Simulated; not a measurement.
# Into the barrier: CuAu/AlN/Al

The density of states of CuAu/AlN/Al, layer by layer along the current (PBE). Dotted lines bound the barrier, the dashed one is the Fermi level; the scale's end colour stands for higher values too. The parts are CuAu L1_0 (001), AlN rock salt (001) and Al fcc (001). Spin–orbit coupling is left out. The stack stands between vacuum, so its outermost layers are free surfaces.

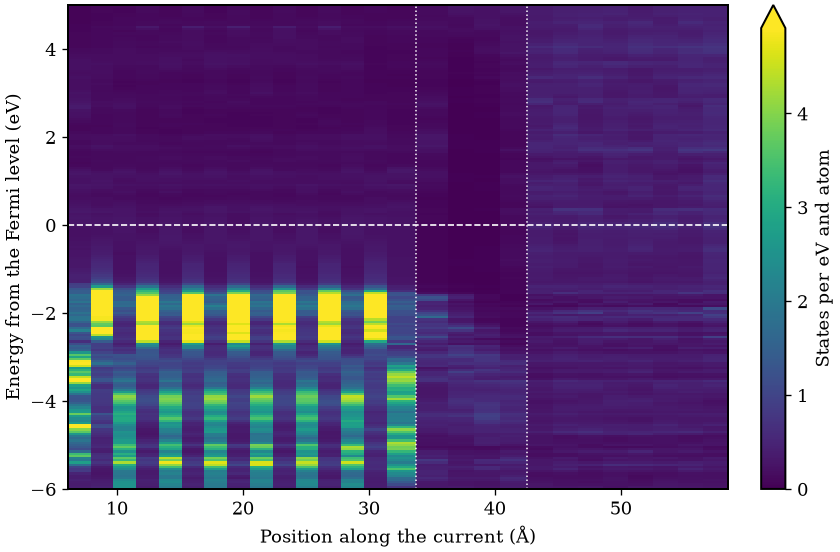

Within 0.15 eV of the Fermi level the layers inside the left electrode have about 0.21 (Cu) and about 0.28 (Au) states per eV and atom and those inside the right one 0.38 to 0.58; the barrier's first layer has 0.068 (Al/N), its last one 0.12 (Al/N), and those between them about 0.014. States of a metal reach a little way into an insulator beside it; here few of them are left in the middle.

Values given without a source come from calculations.

Run time: 2.6 min on 4 threads of Arm Neoverse V2, shared host (SCF, transmission and DOS, PBE, Al12Cu7Au8N4, 31 atoms, k-mesh 10×10×1, cutoff 420 eV).
